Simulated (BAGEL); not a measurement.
**SiNH5 (SMILES [SiH3]N) at HF/3-21G (density fitting with cc-pvqz-jkfit)**

What is the vertical singlet–triplet gap of SiNH5 at HF/3-21G (density fitting with cc-pvqz-jkfit)? 

Program for the calculation: BAGEL 1.2.2.

1 further run of the same task is left out (set aside as unsound or not needed).

**1. The system as given**

The species is SiNH5 (7 atoms), meant as a singlet with charge 0. SMILES: `[SiH3]N`. The shape is that of a PBE0-D4/def2-TZVP optimisation.

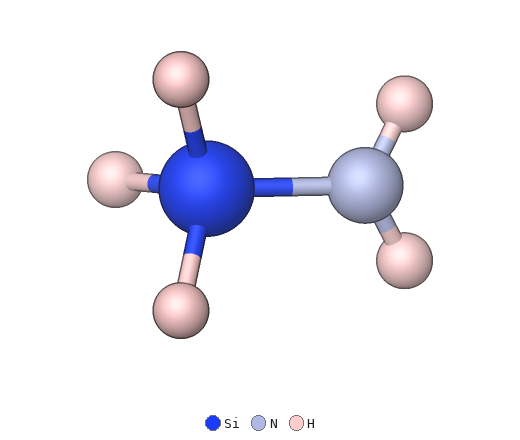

The structure, seen from a chosen angle (silicon blue, nitrogen light blue, hydrogen pink).

**2. The energy at HF/3-21G (density fitting with cc-pvqz-jkfit)**

Input file hf.json:

```json
{ "bagel": [

{
  "title": "molecule",
  "basis": "3-21g",
  "df_basis": "cc-pvqz-jkfit",
  "angstrom": "true",
  "geometry": [
    { "atom": "Si", "xyz": [      -0.413010,      -0.292700,      -0.422350 ] },
    { "atom": "N", "xyz": [       0.611760,       0.348670,       0.801280 ] },
    { "atom": "H", "xyz": [      -0.018320,      -1.706330,      -0.653330 ] },
    { "atom": "H", "xyz": [      -1.813170,      -0.217090,       0.068940 ] },
    { "atom": "H", "xyz": [      -0.367930,       0.402730,      -1.743970 ] },
    { "atom": "H", "xyz": [       0.391580,       1.238230,       1.219480 ] },
    { "atom": "H", "xyz": [       1.609100,       0.226510,       0.729930 ] }
  ]
},

{
  "title": "hf"
},

{
  "title": "print",
  "file": "orbitals.molden",
  "orbitals": "true"
}

]}
```

Launch:

```bash
$ BAGEL_NUM_THREADS=1 BAGEL hf.json > hf.out
```

Log:

```text
* using 1 threads per process

  ===============================================================
  ===============================================================

  *** Geometry ***

  { "atom" : "Si", "xyz" : [     -0.780476,     -0.553123,     -0.798126 ] },
  { "atom" : "N", "xyz" : [      1.156059,      0.658891,      1.514200 ] },
  { "atom" : "H", "xyz" : [     -0.034620,     -3.224496,     -1.234615 ] },
  { "atom" : "H", "xyz" : [     -3.426395,     -0.410241,      0.130278 ] },
  { "atom" : "H", "xyz" : [     -0.695287,      0.761049,     -3.295626 ] },
  { "atom" : "H", "xyz" : [      0.739979,      2.339916,      2.304483 ] },
  { "atom" : "H", "xyz" : [      3.040758,      0.428042,      1.379368 ] },

  Number of auxiliary basis functions:      509

  Since a DF basis is specified, we compute 2- and 3-index integrals:
    o Being stored without compression. Storage requirement is 0.004 GB

  Number of basis functions:       32
  Number of electrons      :       26

    * METHOD: MOLECULE                             0.25

  *** RHF ***

  === Nuclear Repulsion ===
    64.8398447588

      * DIIS with orbital gradients will be used.

  === RHF iteration (3-21g) ===
      0       -344.36695126          0.03299112           0.02
      1       -344.42728915          0.01658371           0.02
      2       -344.44691758          0.00163704           0.02
      3       -344.44724535          0.00012495           0.02
      4       -344.44725104          0.00004044           0.02
      5       -344.44725168          0.00000972           0.02
      6       -344.44725172          0.00000153           0.02
      7       -344.44725172          0.00000031           0.02
      8       -344.44725172          0.00000006           0.02
      9       -344.44725172          0.00000001           0.02
     10       -344.44725172          0.00000000           0.02
    * SCF iteration converged.

    * Permanent dipole moment:
           (   -0.370292,    -0.449584,     0.008302) a.u.

    * METHOD: HF                                   0.25

    * METHOD: PRINT                                0.01

  ===============================================================
```

Wall time 1.1 s (1 thread of AMD EPYC 7R43 (Zen 3), shared host); peak memory 0.081 GiB.

**3. The triplet at the same level**

Input file job.json:

```json
{ "bagel" : [

{
  "title" : "molecule",
  "basis" : "3-21g",
  "df_basis" : "cc-pvqz-jkfit",
  "angstrom" : true,
  "geometry" : [
    { "atom" : "Si", "xyz" : [   -0.413010,   -0.292700,   -0.422350 ] },
    { "atom" : "N", "xyz" : [    0.611760,    0.348670,    0.801280 ] },
    { "atom" : "H", "xyz" : [   -0.018320,   -1.706330,   -0.653330 ] },
    { "atom" : "H", "xyz" : [   -1.813170,   -0.217090,    0.068940 ] },
    { "atom" : "H", "xyz" : [   -0.367930,    0.402730,   -1.743970 ] },
    { "atom" : "H", "xyz" : [    0.391580,    1.238230,    1.219480 ] },
    { "atom" : "H", "xyz" : [    1.609100,    0.226510,    0.729930 ] }
  ]
},
{ "title" : "uhf", "nopen" : 2 },
{ "title" : "print", "file" : "orbitals.molden", "orbitals" : true }

]}
```

Launch:

```bash
$ BAGEL_NUM_THREADS=1 BAGEL job.json > job.out
```

Log:

```text
* using 1 threads per process

  ===============================================================
  ===============================================================

  *** Geometry ***

  { "atom" : "Si", "xyz" : [     -0.780476,     -0.553123,     -0.798126 ] },
  { "atom" : "N", "xyz" : [      1.156059,      0.658891,      1.514200 ] },
  { "atom" : "H", "xyz" : [     -0.034620,     -3.224496,     -1.234615 ] },
  { "atom" : "H", "xyz" : [     -3.426395,     -0.410241,      0.130278 ] },
  { "atom" : "H", "xyz" : [     -0.695287,      0.761049,     -3.295626 ] },
  { "atom" : "H", "xyz" : [      0.739979,      2.339916,      2.304483 ] },
  { "atom" : "H", "xyz" : [      3.040758,      0.428042,      1.379368 ] },

  Number of auxiliary basis functions:      509

  Since a DF basis is specified, we compute 2- and 3-index integrals:
    o Being stored without compression. Storage requirement is 0.004 GB

  Number of basis functions:       32
  Number of electrons      :       26

    * METHOD: MOLECULE                             0.19

  *** Open-shell HF ***

  === Nuclear Repulsion ===
    64.8398447588

      * DIIS with orbital gradients will be used.

  === UHF iteration (3-21g) ===
      0       -344.07571759          0.05553649           0.04
      1       -344.15778240          0.04005951           0.03
      2       -344.19653105          0.02315734           0.03
      3       -344.21259514          0.00563764           0.03
      4       -344.21938826          0.00180522           0.03
      5       -344.22018718          0.00064688           0.03
      6       -344.22050793          0.00021890           0.03
      7       -344.22056966          0.00008745           0.03
      8       -344.22057569          0.00003438           0.03
      9       -344.22057702          0.00001833           0.03
     10       -344.22057744          0.00001109           0.03
     11       -344.22057761          0.00000415           0.03
     12       -344.22057761          0.00000191           0.03
     13       -344.22057761          0.00000084           0.03
     14       -344.22057761          0.00000041           0.03
     15       -344.22057761          0.00000023           0.03
     16       -344.22057761          0.00000008           0.03
     17       -344.22057761          0.00000003           0.03
     18       -344.22057761          0.00000001           0.03
     19       -344.22057761          0.00000000           0.03
    * SCF iteration converged.

    * S^2 (UHF) is 2.0094

    * Permanent dipole moment:
           (   -0.971013,    -0.645961,    -1.079893) a.u.

    * METHOD: UHF                                  0.76

    * METHOD: PRINT                                0.01

  ===============================================================
```

Run time: 1.5 s. Hardware: 1 thread of AMD EPYC 7R43 (Zen 3), shared host; peak memory 0.081 GiB.

**4. Results**

At HF/3-21G (density fitting with cc-pvqz-jkfit):

```
                                        quantity          value
                           singlet: total energy  -344.44725 Eh
                          singlet: dipole moment         1.48 D
                            singlet: HOMO energy      -10.46 eV
                            singlet: LUMO energy        4.72 eV
                          singlet: HOMO–LUMO gap       15.18 eV
                           triplet: total energy  -344.22058 Eh
                          triplet: dipole moment         4.04 D
                                   triplet: ⟨S²⟩          2.009
vertical energy of the triplet above the singlet       6.168 eV
```

**Reading.** At this shape the triplet lies 6.17 eV (595 kJ/mol) above the singlet.
